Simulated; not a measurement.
# Antimonene 3 layers from above and from the side

Antimonene 3 layers; a = 4.066 Å in the plane. Cell and atoms were relaxed with PBE with D3(BJ) dispersion.

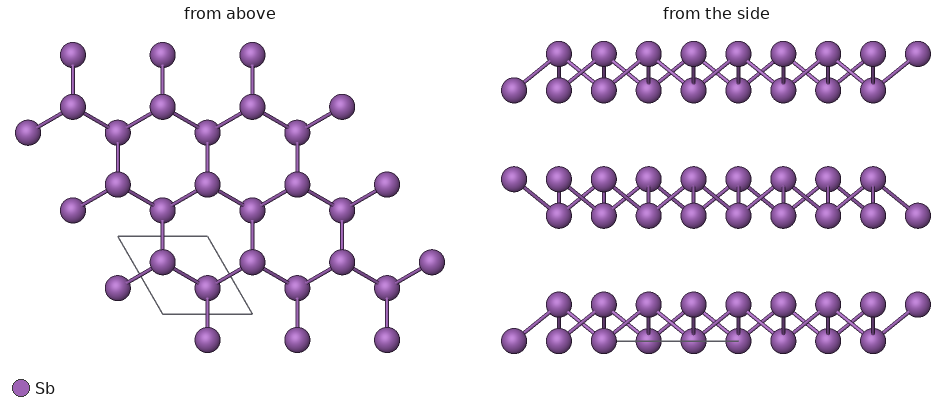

Three layers lie on one another. The gap between them, from the highest nuclei of one to the lowest of the next, measures 4.03 Å, and no bonds cross it. Atoms on its two sides lie straight above one another. Each Sb has three Sb neighbours, 2.87 Å away.

Measured cost: 4.5 min on 4 threads of Intel Xeon at 2.50GHz (Skylake/Cascade Lake), shared host (cell relaxation, PBE-D3(BJ), Sb, 6 atoms, k-mesh 12×12×1, cutoff 420 eV).
